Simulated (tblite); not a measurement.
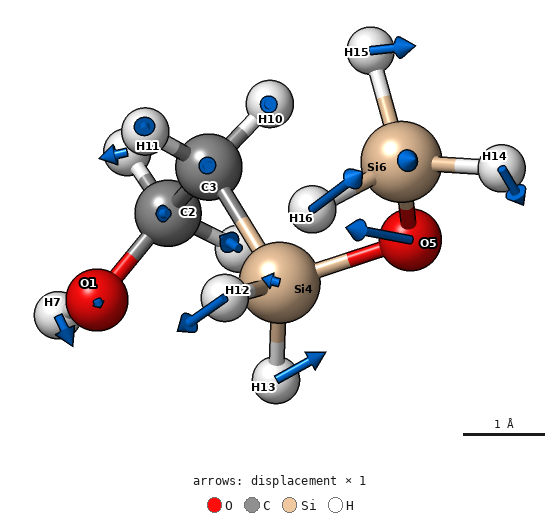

This is a relaxation of C₂H₁₀O₂Si₂. The starting structure is drawn; blue arrows show the displacements, at their true length. The two geometries are superimposed by the best rigid fit.

Style: ball-and-stick. Shown from a free direction.

Method: tblite 0.8.0, GFN2-xTB geometry optimisation, gas phase. 

> What did the optimiser do to the structure, and how much energy did it gain?

Over 103 geometry steps the energy falls by 28.4 kcal/mol. An H atom moves most after the best rigid fit: 1.22 Å. By element the largest moves are H 1.22 Å, O 1.13 Å, Si 0.44 Å, C 0.26 Å. Some distances before and after: Si–Si 2.725 → 3.227 Å, O–Si 1.738 → 1.613 Å, O–Si 1.721 → 1.625 Å, C–H 1.122 → 1.089 Å. Among the angles between lasting bonds that change: Si–O–Si 103.9° → 170.2°, O–Si–H 111.7° → 104.4°, C–Si–H 106.5° → 112.4°. Among other motions, groups turn about C–Si by about 40°, C–O by about 20°. The run took 0.71 s on 1 thread of Intel(R) Xeon(R) Platinum 8488C, with other jobs on the host.
